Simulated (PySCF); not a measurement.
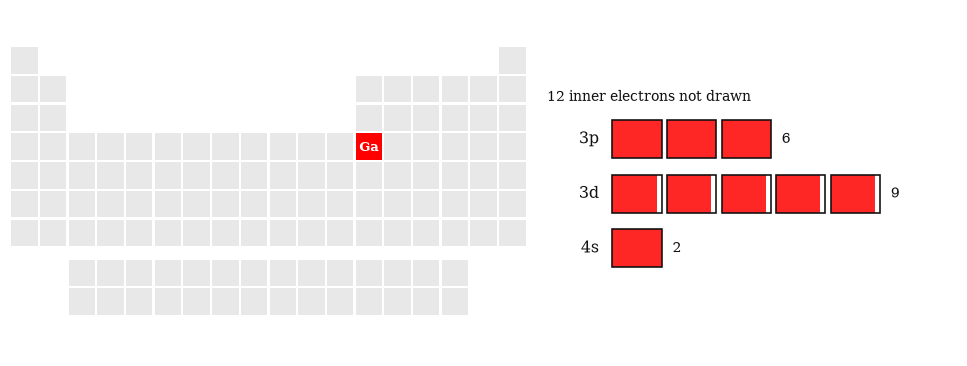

Figure 1. Left, the place of gallium in the periodic table; right, the outer shells of the nominal configuration: a box for each of the 2l + 1 orbitals, shaded by the share of the shell that is filled, with the electron count at the right.

Ga²⁺: atomic calculation

System: Ga²⁺, configuration 1s2 2s2 2p6 3s2 3p6 3d9 4s2, multiplicity 2.
Method: unrestricted HSE06, dyall-av2z, non-relativistic, point nucleus (PySCF).

**The program's output (extracts)**
```
damping factor = 0
level_shift factor = 0
DIIS = <class 'pyscf.scf.diis.CDIIS'>
diis_start_cycle = 1
diis_space = 10
diis_damp = 0
SCF conv_tol = 1e-09
SCF conv_tol_grad = None
number electrons alpha = 15  beta = 14
XC functionals = HSE06
    J. Heyd, G. E. Scuseria, and M. Ernzerhof.,  J. Chem. Phys. 118, 8207 (2003)
    J. Heyd, G. E. Scuseria, and M. Ernzerhof.,  J. Chem. Phys. 124, 219906 (2006)
    A. V. Krukau, O. A. Vydrov, A. F. Izmaylov, and G. E. Scuseria.,  J. Chem. Phys. 125, 224106 (2006)
cycle= 1 E= -1922.98388433032  delta_E= -0.0137  |g|= 0.0826  |ddm|= 0.233
cycle= 2 E= -1922.98362961549  delta_E= 0.000255  |g|= 0.106  |ddm|= 0.0675
cycle= 3 E= -1922.9846172423  delta_E= -0.000988  |g|= 0.00442  |ddm|= 0.0222
cycle= 4 E= -1922.98461950938  delta_E= -2.27e-06  |g|= 0.000316  |ddm|= 0.00159
cycle= 5 E= -1922.98461951909  delta_E= -9.7e-09  |g|= 3.14e-05  |ddm|= 0.000133
cycle= 6 E= -1922.98461951922  delta_E= -1.37e-10  |g|= 3.87e-06  |ddm|= 1.82e-05
converged SCF energy = -1922.98461951922  <S^2> = 0.75025605  2S+1 = 2.000256
```

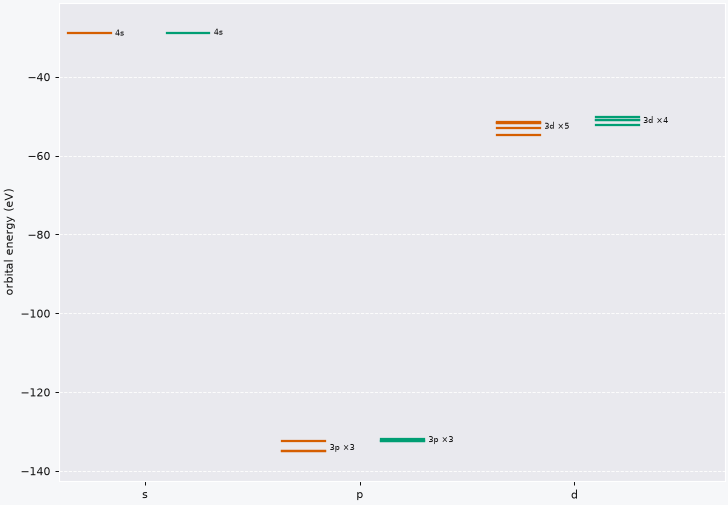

Figure 2. Orbital energies of the mean field, from the top down to −135.1 eV, by angular momentum, α spin at the left of each column and β at the right; ×n counts the orbitals under one label. Empty levels that the record names by l alone aren't drawn. The highest filled orbital is 4s β at −28.8 eV, the lowest empty one d β at −44.0 eV.

**Input file**
```python
from pyscf import gto, scf, dft, mp, cc
import basis_set_exchange as bse
mol = gto.M(atom="Ga 0 0 0", charge=2, spin=1, symmetry="D2h",
            basis=gto.basis.parse(bse.get_basis("dyall-av2z", elements=["Ga"], fmt="nwchem")))
mf = dft.UKS(mol, xc="HSE06")
mf.irrep_nelec = {'Ag': (6, 5), 'B1g': (1, 1), 'B2g': (1, 1), 'B3g': (1, 1), 'B1u': (2, 2), 'B2u': (2, 2), 'B3u': (2, 2)}
mf.kernel()
```

The script is an equivalent of what the driver set up; the driver started from orbitals of its own, so the log can be shorter than this script's would be, and it computed the properties (radii, ⟨L²⟩, response) afterwards. It held the occupations shell by shell, which the script's counts by irreducible representation don't always enforce.

**Results in brief**

| quantity | value |
| --- | --- |
| outcome | converged |
| total energy | −1922.9846 hartree |
| kinetic energy | 1921.6635 hartree |
| ⟨S²⟩ | 0.750 |
| ⟨L²⟩ | 6.00 |
| SCF iterations | 6 |
| hardware | 1 CPU thread, shared host |
| CPU time | 1.9 s (integrals apart) |

**Notes**

The driver held the occupations shell by shell, and empty d levels lie below the filled 4s. The script shown fixes the counts by irreducible representation only, so by itself it can fall to another configuration. This is not the ground configuration of the species.
